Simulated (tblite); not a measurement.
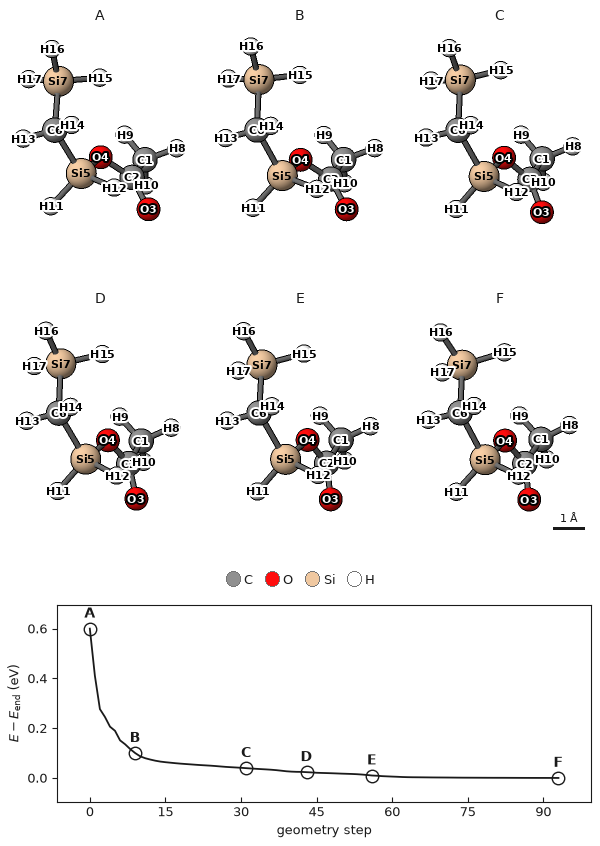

Frames of a relaxation of C3H10O2Si2, marked on the history of the run. Style: ball-and-stick. Shown from a free direction.

Method: GFN2-xTB geometry optimisation, gas phase in tblite. 

Describe the path.

Answer. The energy falls by 0.600 eV in 93 geometry steps. The largest move after the best rigid fit is that of O3, 0.74 Å. By element the largest moves are O 0.74 Å, H 0.65 Å, C 0.26 Å, Si 0.20 Å. Near-neighbour distances that change, for instance: O4–Si5 1.739 → 1.668 Å, C2–O3 1.268 → 1.202 Å, C2–O4 1.389 → 1.325 Å, C6–Si7 1.866 → 1.905 Å. Bond angles that change, for instance: O4–Si5–C6 109.5° → 100.8°, C6–Si5–H11 106.6° → 113.5°, C6–Si5–H12 108.0° → 113.7°. Among other motions, groups turn about C1–C2 by about 30°, O4–Si5 by about 25°. From step 0 to 9: H11 moves most (0.20 Å), energy −0.500 eV. From step 9 to 31: O3 moves most (0.20 Å), energy −0.061 eV. From step 31 to 43: O3 moves most (0.26 Å), energy −0.016 eV. From step 43 to 56: H17 moves most (0.22 Å), energy −0.013 eV. From step 56 to 93: H17 moves most (0.16 Å), energy −0.010 eV.

| step | E − E(0), eV |
| --- | --- |
| 0 | 0.0000 |
| 1 | -0.1890 |
| 2 | -0.3233 |
| 3 | -0.3549 |
| 4 | -0.3939 |
| 5 | -0.4106 |
| 6 | -0.4489 |
| 7 | -0.4646 |
| 8 | -0.4837 |
| 9 | -0.5000 |
| 10 | -0.5131 |
| 14 | -0.5342 |
| 19 | -0.5439 |
| 23 | -0.5494 |
| 27 | -0.5555 |
| 32 | -0.5619 |
| 36 | -0.5669 |
| 41 | -0.5753 |
| 45 | -0.5791 |
| 49 | -0.5818 |
| 54 | -0.5862 |
| 58 | -0.5927 |
| 62 | -0.5962 |
| 67 | -0.5977 |
| 71 | -0.5983 |
| 76 | -0.5989 |
| 80 | -0.5993 |
| 84 | -0.5995 |
| 89 | -0.5998 |
| 93 | -0.5999 |

Timing: the GFN2-xTB geometry optimisation behind this (17 atoms in its input) took 0.95 s (wall time) on one thread of Intel Xeon Platinum 8488C, with a peak memory of 0.18 GiB. The host was shared, so the time is rough.
